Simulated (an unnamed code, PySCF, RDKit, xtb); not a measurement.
**Solving B2NCl, step by step**

Given the formula B2NCl and nothing else, which arrangement of the atoms is the most stable in the gas at 298.15 K, and what are its properties?

Plan: many cheap relaxations first (GFN2-xTB), then density-functional screening, relaxation at PBE0-D4/def2-TZVP, vibrations and a final energy. The numbers are computed, not measured.

6 further runs of the same task are left out: 6 set aside as unsound or not needed.

### 1 Candidates

A program enumerates the bonding patterns with one Lewis structure each (two rings at most, one unusual centre or charged pair), with their diastereomers. O–O, O–halogen and N–halogen bonds and N–N–N chains are not drawn. That gives 6 candidates.

```csv
label,SMILES,spin
c066,N#[B-][B+]Cl,singlet
c163,[B]/N=B\Cl,triplet
c452,[B]/N=B/Cl,triplet
c630,[B]/N=B/Cl,singlet
c774,ClB1B=N1,singlet
c842,[B]/N=B\Cl,singlet
```

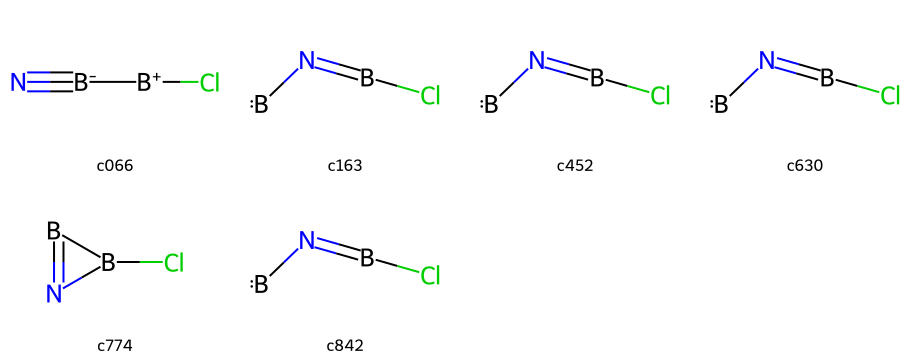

Structural formulas of the candidates.

Candidates are built by distance geometry, with a force field where one applies, in up to four conformers (letters a to d). 6 starts with atoms placed at random are added, to find patterns that the rules miss.

### 2 Search with GFN2-xTB

All 14 starts are relaxed the same way. One of them, c148 (atoms placed at random), in full:

The input, start.xyz:

```xyz
4
c148
B     -0.500200     0.821560     0.675830
B      0.820490    -0.711440    -0.465260
Cl     1.370770     1.107970    -0.115640
N     -1.532780    -0.866430     0.406380
```

The run is started by

```sh
xtb start.xyz --gfn 2 --opt
```

Standard output, shortened:

```text
* xtb version 6.7.1
[...]
          :  # basis functions                  22          :
[...]
          :  # electrons                        18          :
[...]
          :  Hamiltonian                  GFN2-xTB          :
[...]
          :  net charge                          0          :
          :  unpaired electrons                  0          :
[...]
   *** convergence criteria satisfied after 22 iterations ***
[...]
   *** GEOMETRY OPTIMIZATION CONVERGED AFTER 15 ITERATIONS ***
[...]
   *** convergence criteria satisfied after 3 iterations ***
[...]
         ::                     SUMMARY                     ::
         :::::::::::::::::::::::::::::::::::::::::::::::::::::
         :: total energy              -9.812888843557 Eh    ::
         :: gradient norm              0.000596397108 Eh/a0 ::
         :: HOMO-LUMO gap              1.494967456351 eV    ::
         ::.................................................::
         :: SCC energy                -9.873682516963 Eh    ::
         :: -> isotropic ES            0.041206577937 Eh    ::
         :: -> anisotropic ES          0.003387449176 Eh    ::
         :: -> anisotropic XC         -0.001760380128 Eh    ::
         :: -> dispersion             -0.001866411191 Eh    ::
         :: repulsion energy           0.060793673406 Eh    ::
         :: add. restraining           0.000000000000 Eh    ::
         :: total charge              -0.000000000000 e     ::
         :::::::::::::::::::::::::::::::::::::::::::::::::::::
[...]
         9        2.0000           -0.3345324              -9.1031 (HOMO)
        10                         -0.2795934              -7.6081 (LUMO)
[...]
     #   Z          covCN         q      C6AA      α(0)
     1   5 B        2.508     0.268    19.035     7.597
     2   5 B        2.508     0.266    19.084     7.609
     3  17 Cl       1.694    -0.098   102.225    15.468
     4   7 N        1.741    -0.437    32.354     8.418
[...]
     #   Z sym  total        # sym  WBO       # sym  WBO       # sym  WBO
 ---------------------------------------------------------------------------
     1   5 B    2.965 --     4 N    1.458     2 B    0.812     3 Cl   0.695
     2   5 B    2.951 --     4 N    1.455     1 B    0.812     3 Cl   0.684
     3  17 Cl   1.468 --     1 B    0.695     2 B    0.684
     4   7 N    3.002 --     1 B    1.458     2 B    1.455
 ---------------------------------------------------------------------------
[...]
molecular dipole:
                 x           y           z       tot (Debye)
 q only:        0.425       0.330      -0.073
   full:        1.320       1.035      -0.220       4.300
molecular quadrupole (traceless):
[...]
          | TOTAL ENERGY               -9.812888843557 Eh   |
          | GRADIENT NORM               0.000596397108 Eh/α |
          | HOMO-LUMO GAP               1.494967456351 eV   |
           -------------------------------------------------
[...]
```

### 3 Distinct minima at GFN2-xTB

14 of the 14 relaxations converged; 9 ended on a minimum already found. 5 distinct structures remain:

```csv
label,start,SMILES after,spin,energy (kcal/mol)
c630a,drawn and random,[B]/N=B/Cl,singlet,0.0
c417,random and drawn,ClB1B=N1,singlet,21.1
c066a,drawn,N#[B-][B+]Cl,singlet,27.4
c452a,drawn,[B]/N=B/Cl,triplet,36.3
c444,random,[N]1[B]2[Cl][B]12 ‡,singlet,48.8
```

‡ marks the bonded skeleton alone, with all bonds drawn single: no Lewis structure was assigned that passes a check against the bond lengths.

GFN2-xTB has no spin polarisation, so it can't rank spin states and is rough for open shells.

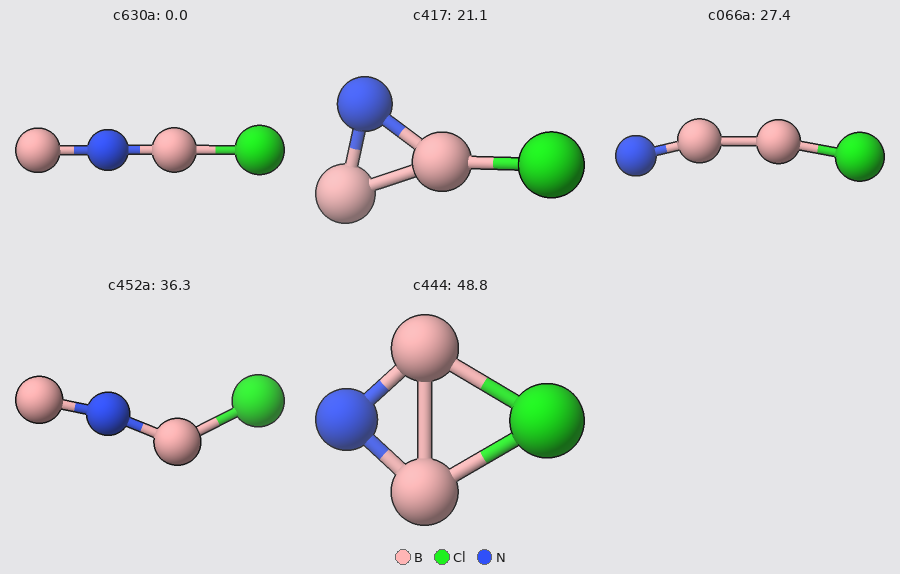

The 5 lowest minima that did not fall apart, with their GFN2-xTB energies in kcal/mol.

### 4 Screening with a density functional

A choice of the minima (the low ones first, few conformers of a pattern, up to a cap) and the lowest that fell apart get a single point at r2SCAN-D4/def2-SVP on the tight-binding geometry, and one at HF/STO-3G for comparison. The lowest singlets are also tried as triplets at the same geometry (label ending in t). The first, c630a:

The input, input.yaml:

```yaml
crystal:
  periodic: [false, false, false]
  atoms:
    - {symbol: B, position_ang: [1.263633, -0.616282, 2.183726]}
    - {symbol: B, position_ang: [-1.109768, 0.166676, 2.926994]}
    - {symbol: Cl, position_ang: [-2.594657, 0.660557, 3.389809]}
    - {symbol: "N", position_ang: [0.045425, -0.217393, 2.566794]}
basis:
  gaussian:
    orbitals: def2-SVP
hamiltonian:
  xc: r2scan
  dispersion: d4
scf:
  lower_state_search: off
output:
  orbitals: {seedname: orbitals}
```

The run is started by

```sh
dft run input.yaml --threads 2 --pin off --max-ram 4350MiB --events-out events.jsonl --progress --plain --runs-dir runs
```

Standard output, shortened:

```text
Warning: RAYON_NUM_THREADS=2 ignored (pool sized by the plan → 2); use --threads N
Functional definition: r2SCAN
  name "r2SCAN"
[...]
675 factors; their error is unknown
[...]
mean field -15355.82732611 eV, -564.3162456810 hartree, gradient 2.0e-6 eV, S^2 0.000000; 0 other end points of the search recorded, 0 dependent functions left out
reference -15355.82733409 eV, -564.3162459741 hartree; 17, 17 occupied and 43, 43 virtual orbitals, 675 factors
Total energy: -15355.84960058 eV, -564.3170642525 hartree
Checks for a lower state left out: stability, starts, cluster_reference, orbital_swaps, neighbouring_geometries, increment
```

Run time: 0.58 s. Hardware: 2 threads of Intel Xeon 6975P-C (Granite Rapids), shared host.

Relative energies in kcal/mol, each column from its lowest structure that stays in one piece:

```csv
label,SMILES,spin,GFN2-xTB,HF/STO-3G,r2SCAN-D4/def2-SVP
c630a,[B]/N=B/Cl,singlet,0.0,0.0,0.0
c417,ClB1B=N1,singlet,21.1,26.5,11.6
c452a,[B]/N=B/Cl,triplet,36.3,0.4,25.4
c417t,ClB1B=N1,triplet,–,–,37.2
c066a,N#[B-][B+]Cl,singlet,27.4,58.3,41.3
c066at,N#[B-][B+]Cl,triplet,–,–,84.8
```

### 5 Relaxing the best candidates

3 candidates are relaxed at PBE0-D4/def2-TZVP (chosen among the lowest in one piece, with other spins of them). The first, c630a:

The input, input.yaml:

```yaml
crystal:
  periodic: [false, false, false]
  atoms:
    - {symbol: B, position_ang: [1.263633, -0.616282, 2.183726]}
    - {symbol: B, position_ang: [-1.109768, 0.166676, 2.926994]}
    - {symbol: Cl, position_ang: [-2.594657, 0.660557, 3.389809]}
    - {symbol: N, position_ang: [0.045425, -0.217393, 2.566794]}
basis:
  gaussian:
    orbitals: def2-TZVP
hamiltonian:
  xc: {name: PBE0}
  dispersion: d4
scf:
  lower_state_search: off
relax:
  f_tol: 0.003
```

The run is started by

```sh
dft run input.yaml --threads 2 --pin off --max-ram 4350MiB --events-out events.jsonl --progress --plain --runs-dir runs
```

Standard output, shortened:

```text
Warning: RAYON_NUM_THREADS=2 ignored (pool sized by the plan → 2); use --threads N
[...]
Functional definition: PBE0
  name "PBE0"
[...]
761 factors; their error is unknown
[...]
mean field -15358.02280475 eV, -564.3969280329 hartree, gradient 6.0e-7 eV, S^2 0.000000; 0 other end points of the search recorded, 0 dependent functions left out
[...]
reference -15358.02283182 eV, -564.3969290278 hartree; 17, 17 occupied and 113, 113 virtual orbitals, 761 factors
relax step   1: F+E_penalty+E_count = -15358.10413154 eV  Δ(F+E_penalty+E_count) = +0.000e0 eV  max|allowed force component| = 1.177e0 eV/Å  Δτ_max = 0.0000 Å  (16 SCF iters, accepted)
[...]
relax step   4: F+E_penalty+E_count = -15358.13834812 eV  Δ(F+E_penalty+E_count) = -2.657e-5 eV  max|allowed force component| = 5.099e-3 eV/Å  Δτ_max = 0.0018 Å  (23 SCF iters, accepted)
[...]
relax step   5: F+E_penalty+E_count = -15358.13835039 eV  Δ(F+E_penalty+E_count) = -2.270e-6 eV  max|allowed force component| = 7.787e-5 eV/Å  Δτ_max = 0.0009 Å  (24 SCF iters, accepted)
Total energy: -15358.13837762 eV, -564.4011752575 hartree
Atom 0 at     1.287629    -0.626158     2.177256 Å, force    -0.000030    -0.000022     0.000027 eV/Å
Atom 1 at    -1.106124     0.166323     2.925375 Å, force    -0.000035    -0.000006     0.000031 eV/Å
Atom 2 at    -2.622662     0.668560     3.399248 Å, force    -0.000012    -0.000003     0.000004 eV/Å
Atom 3 at     0.045790    -0.215166     2.565443 Å, force     0.000078     0.000032    -0.000062 eV/Å
Dipole moment:    -1.053037     0.348629     0.329101 e Å
Checks for a lower state left out: stability, starts, cluster_reference, orbital_swaps, neighbouring_geometries, increment
```

Wall time 4.5 s (2 threads of Intel Xeon 6975P-C (Granite Rapids), shared host).

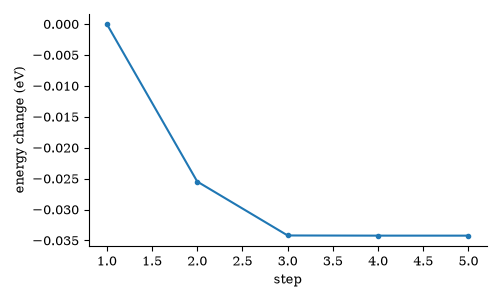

Energy along the run, all evaluated steps.

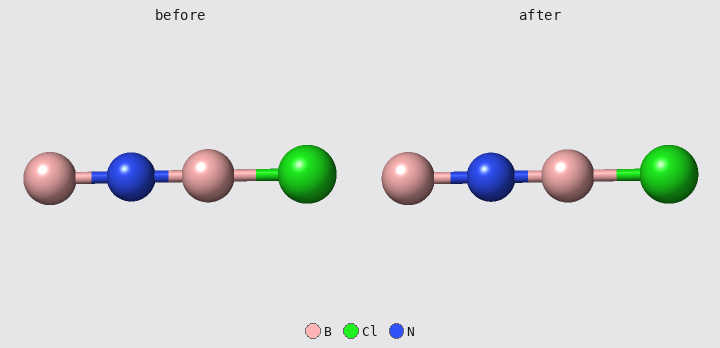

Before and after, at one scale.

After the run. Bond lengths: B2–Cl3 1.666 Å, B1–N4 1.364 Å, B2–N4 1.266 Å. Angles: Cl3–B2–N4 180.0°, B1–N4–B2 180.0°.

### 6 The relaxed candidates

```csv
label,spin,r2SCAN-D4/def2-SVP (kcal/mol),"PBE0-D4/def2-TZVP, relaxed (kcal/mol)",time,note
c630a,singlet,0.0,0.0,4.5 s,
c417,singlet,11.6,0.0,16 s,same minimum as c630a
c452a,triplet,25.4,33.5,17 s,
```

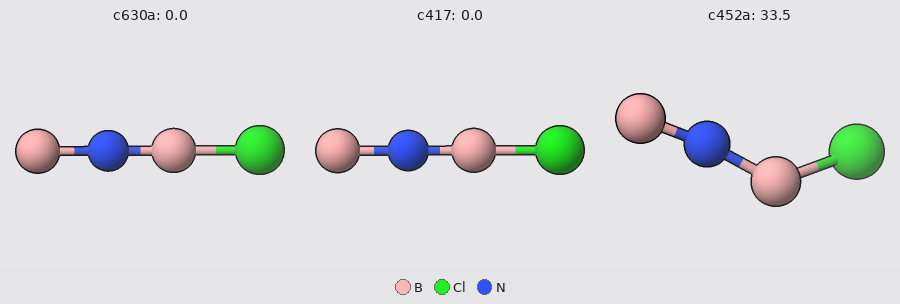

The relaxed structures, with energies at PBE0-D4/def2-TZVP in kcal/mol.

### 7 Vibrations and thermal terms

The lowest few in one piece go on as finalists. Harmonic vibrations at PBE0-D4/def2-TZVP test each finalist and give the zero-point energy and the thermal terms. The first, c630a:

The input, input.yaml:

```yaml
crystal:
  periodic: [false, false, false]
  atoms:
    - {symbol: B, position_ang: [0.000000, 0.000000, -2.072783]}
    - {symbol: B, position_ang: [0.000000, 0.000000, 0.557381]}
    - {symbol: Cl, position_ang: [0.000000, 0.000000, 2.223720]}
    - {symbol: "N", position_ang: [0.000000, 0.000000, -0.708317]}
basis:
  gaussian: {orbitals: def2-TZVP}
magnetization: {spin_polarized: false, initial_magnetization: 0}
hamiltonian: {xc: pbe0, dispersion: d4}
scf: {lower_state_search: "off"}
phonons: {}
```

The run is started by

```sh
dft run input.yaml --threads 2 --pin off --max-ram 4350MiB --events-out events.jsonl --progress --plain --runs-dir runs
```

Standard output, shortened:

```text
Warning: RAYON_NUM_THREADS=2 ignored (pool sized by the plan → 2); use --threads N
Functional definition: PBE0
  name "PBE0"
[...]
761 factors; their error is unknown
[...]
mean field -15358.05767673 eV, -564.3982095546 hartree, gradient 5.6e-7 eV, S^2 0.000000; 0 other end points of the search recorded, 0 dependent functions left out
[...]
reference -15358.05770396 eV, -564.3982105553 hartree; 17, 17 occupied and 113, 113 virtual orbitals, 761 factors
[...]
761 factors; their error is unknown
mean field -15358.05767637 eV, -564.3982095413 hartree, gradient 1.5e-6 eV, S^2 0.000000; 0 other end points of the search recorded, 0 dependent functions left out
[...]
reference -15358.05770360 eV, -564.3982105421 hartree; 17, 17 occupied and 113, 113 virtual orbitals, 761 factors
[...]
761 factors; their error is unknown
[...]
761 factors; their error is unknown
mean field -15358.05733623 eV, -564.3981970412 hartree, gradient 1.5e-6 eV, S^2 0.000000; 0 other end points of the search recorded, 0 dependent functions left out
[...]
reference -15358.05736346 eV, -564.3981980419 hartree; 17, 17 occupied and 113, 113 virtual orbitals, 761 factors
Total energy: -15358.13837763 eV, -564.4011752577 hartree
Atom 0 at     0.000000     0.000000    -2.072783 Å, force    -0.000000     0.000000    -0.000013 eV/Å
Atom 1 at     0.000000     0.000000     0.557381 Å, force     0.000000    -0.000000    -0.000066 eV/Å
Atom 2 at     0.000000     0.000000     2.223720 Å, force     0.000000     0.000000     0.000032 eV/Å
Atom 3 at     0.000000     0.000000    -0.708317 Å, force     0.000000    -0.000000     0.000047 eV/Å
Dipole moment:     0.000000     0.000000     1.157042 e Å
Vibrations: 85.19 85.19 403.22 403.22 604.27 1286.27 2006.68 cm⁻¹, zero-point energy 0.302152 eV
Checks for a lower state left out: stability, starts, cluster_reference, orbital_swaps, neighbouring_geometries, increment
```

Wall time 20 s (2 threads of Intel Xeon 6975P-C (Granite Rapids), shared host).

### 8 Zero-point energy and free-energy terms

At 298.15 K and 1 atm, ideal gas, rigid rotor and harmonic oscillator:

```csv
label,SMILES,spin,point group,lowest mode (cm⁻¹),zero-point (kcal/mol),G − E (kcal/mol)
c630a,[B]/N=B/Cl,singlet,C∞v,85,7.0,-9.2
c452a,[B]/N=B/Cl,triplet,Cs,181,6.6,-10.9
```

### 9 Energies at the top level

Each finalist gets a single point at CCSD(T)/def2-TZVPP.

c630a, CCSD(T)/def2-TZVPP:

The input, input.yaml:

```yaml
crystal:
  periodic: [false, false, false]
  atoms:
    - symbol: B
      position_ang: [0.000000, 0.000000, -2.072783]
    - symbol: B
      position_ang: [0.000000, 0.000000, 0.557381]
    - symbol: Cl
      position_ang: [0.000000, 0.000000, 2.223720]
    - symbol: N
      position_ang: [0.000000, 0.000000, -0.708317]
basis:
  gaussian:
    orbitals: def2-TZVPP
correlation:
  method: ccsd_t
  frozen_orbitals: {Cl: 5, B: 1, "N": 1}
```

The run is started by

```sh
dft run input.yaml --threads 2 --pin off --max-ram 4350MiB --events-out events.jsonl --progress --plain --runs-dir runs
```

Standard output, shortened:

```text
Warning: RAYON_NUM_THREADS=2 ignored (pool sized by the plan → 2); use --threads N
Functional definition: HF
  name "HF"
[...]
845 factors; integrals over basis functions are off by at most 1.2e-3 eV
[...]
mean field -15330.15836990 eV, -563.3729289392 hartree, gradient 1.1e-6 eV, S^2 0.000000; 0 other end points of the search recorded, 0 dependent functions left out; unrestricted orbitals would lower it
8 core orbitals not correlated: weight in the atoms' cores, before any rotation towards them, 1.000 or more for the frozen orbitals, at most 0.000 for the correlated occupied ones
reference -15330.15836990 eV, -563.3729289392 hartree; 9, 9 occupied and 118, 118 virtual orbitals, 845 factors
second order -14.40642147 eV of doubles, -0.00000000 eV of singles
cycle   1  -14.67102372 eV  change   -2.6e-1 eV  update   9.9e-2
[...]
cycle  10  -15.20103785 eV  change    4.3e-6 eV  update   1.2e-5
perturbative correction -0.77843974 eV, -0.0286071327 hartree
Total energy: -15346.13784749 eV, -563.9601639093 hartree
```

Run time: 4.2 s. Hardware: 2 threads of Intel Xeon 6975P-C (Granite Rapids), shared host; peak memory 0.59 GiB.

### 10 c452a at CCSD(T)/def2-TZVPP

The input, input.yaml:

```yaml
crystal:
  periodic: [false, false, false]
  atoms:
    - {symbol: B, position_ang: [1.123730, -0.855082, 2.442860]}
    - {symbol: B, position_ang: [-1.105486, 0.516417, 2.484341]}
    - {symbol: Cl, position_ang: [-2.409265, 0.650659, 3.610851]}
    - {symbol: "N", position_ang: [0.029301, -0.234992, 2.551201]}
basis:
  gaussian:
    orbitals: def2-TZVPP
total_charge: 0
magnetization:
  spin_polarized: true
  initial_magnetization: 2
correlation:
  method: ccsd_t
  frozen_orbitals: {Cl: 5, B: 1, "N": 1}
scf:
  omitted_lower_state_checks: [cluster_reference]
```

The run is started by

```sh
dft run input.yaml --threads 2 --pin off --max-ram 4350MiB --events-out events.jsonl --progress --plain --runs-dir runs
```

Standard output, shortened:

```text
Warning: RAYON_NUM_THREADS=2 ignored (pool sized by the plan → 2); use --threads N
Functional definition: HF
  name "HF"
[...]
845 factors; integrals over basis functions are off by at most 1.3e-3 eV
[...]
mean field -15329.13250287 eV, -563.3352290215 hartree, gradient 8.6e-6 eV, S^2 2.110306; 2 other end points of the search recorded, 0 dependent functions left out
8 core orbitals not correlated: weight in the atoms' cores, before any rotation towards them, 1.000 or more for the frozen orbitals, at most 0.000 for the correlated occupied ones
reference -15329.13250287 eV, -563.3352290215 hartree; 10, 8 occupied and 117, 119 virtual orbitals, 845 factors
second order -13.67224895 eV of doubles, -0.00000000 eV of singles
cycle   1  -13.90556670 eV  change   -2.3e-1 eV  update   9.5e-2
[...]
cycle  13  -14.42728711 eV  change   -1.5e-5 eV  update   1.8e-5
perturbative correction -0.73667764 eV, -0.0270724039 hartree
Total energy: -15344.29646762 eV, -563.8924944474 hartree
Checks for a lower state left out: cluster_reference
```

Wall time 20 s (2 threads of Intel Xeon 6975P-C (Granite Rapids), shared host); peak memory 1.7 GiB.

For c630a the log finds that unrestricted Hartree-Fock orbitals lie lower, a sign to watch the closed-shell reference there.

### 11 The ranking

Energies in kcal/mol from c630a; G adds the thermal terms to the CCSD(T)/def2-TZVPP energy. The columns left of the relaxed level are at the tight-binding geometries.

```csv
label,SMILES,spin,HF/STO-3G,r2SCAN-D4/def2-SVP,PBE0-D4/def2-TZVP,HF/def2-TZVPP,MP2/def2-TZVPP,CCSD(T)/def2-TZVPP,G,share at equilibrium,T1
c630a,[B]/N=B/Cl,singlet,0.0,0.0,0.0,0.0,0.0,0.0,0.0,100.0 %,0.014
c452a,[B]/N=B/Cl,triplet,0.4,25.4,33.5,23.7,40.6,42.5,40.8,< 0.1 %,0.024
```

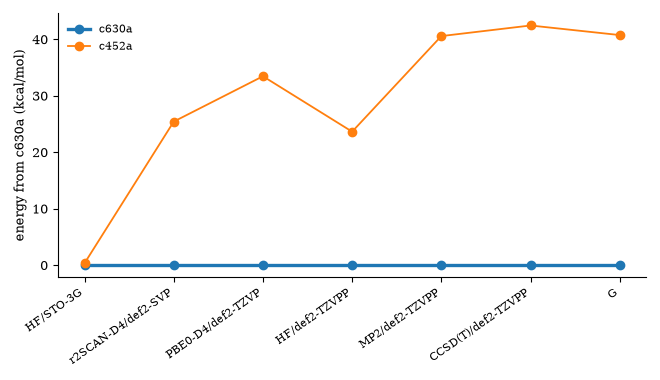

The finalists at each level, measured from c630a.

Lowest found: c630a, `[B]/N=B/Cl`, a singlet of point group C∞v. Bond lengths: B2–Cl3 1.666 Å, B1–N4 1.364 Å, B2–N4 1.266 Å. Angles: Cl3–B2–N4 180.0°, B1–N4–B2 180.0°.

```xyz
4

B     0.0000    0.0000   -2.0728
B     0.0000    0.0000    0.5574
Cl    0.0000    0.0000    2.2237
N     0.0000    0.0000   -0.7083
```

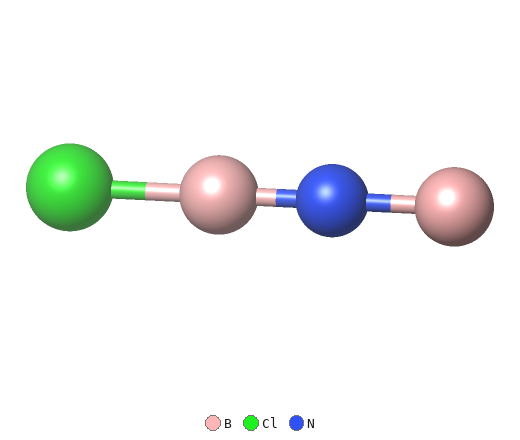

The lowest structure found, seen from a chosen angle (boron pink, chlorine green, nitrogen blue).

### 12 Density, orbitals and dipole (PBE0/def2-TZVPD)

The input, input.yaml:

```yaml
crystal:
  periodic: [false, false, false]
  atoms:
    - {symbol: B, position_ang: [0.000000, 0.000000, -2.072783]}
    - {symbol: B, position_ang: [0.000000, 0.000000, 0.557381]}
    - {symbol: Cl, position_ang: [0.000000, 0.000000, 2.223720]}
    - {symbol: "N", position_ang: [0.000000, 0.000000, -0.708317]}
basis:
  gaussian:
    orbitals: def2-TZVPD
hamiltonian:
  xc: pbe0
output:
  forces: true
  orbitals: {seedname: orbitals}
```

The run is started by

```sh
dft run input.yaml --threads 2 --pin off --max-ram 4350MiB --events-out events.jsonl --progress --plain --runs-dir runs
```

Standard output, shortened:

```text
Warning: RAYON_NUM_THREADS=2 ignored (pool sized by the plan → 2); use --threads N
Functional definition: PBE0
  name "PBE0"
[...]
817 factors; their error is unknown
[...]
mean field -15358.07367888 eV, -564.3987976224 hartree, gradient 2.3e-5 eV, S^2 0.000000; 0 other end points of the search recorded, 0 dependent functions left out
[...]
reference -15358.07371955 eV, -564.3987991173 hartree; 17, 17 occupied and 140, 140 virtual orbitals, 817 factors
Total energy: -15358.07371955 eV, -564.3987991173 hartree
Atom 0 at     0.000000     0.000000    -2.072783 Å, force     0.000000    -0.000000    -0.003430 eV/Å
Atom 1 at     0.000000     0.000000     0.557381 Å, force     0.000000     0.000000    -0.004268 eV/Å
Atom 2 at     0.000000     0.000000     2.223720 Å, force     0.000000    -0.000000     0.016312 eV/Å
Atom 3 at     0.000000     0.000000    -0.708317 Å, force    -0.000000     0.000000    -0.008614 eV/Å
Dipole moment:    -0.000000    -0.000000     1.153168 e Å
```

Wall time 1.7 s (2 threads of Intel Xeon 6975P-C (Granite Rapids), shared host).

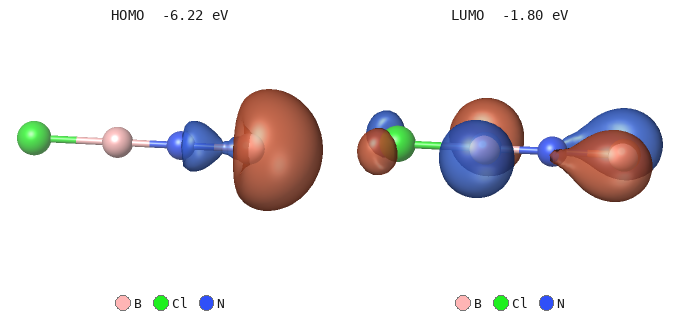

Frontier orbitals of this run, surfaces at ±0.2 Å^-3/2.

[end of part 1 of 2]
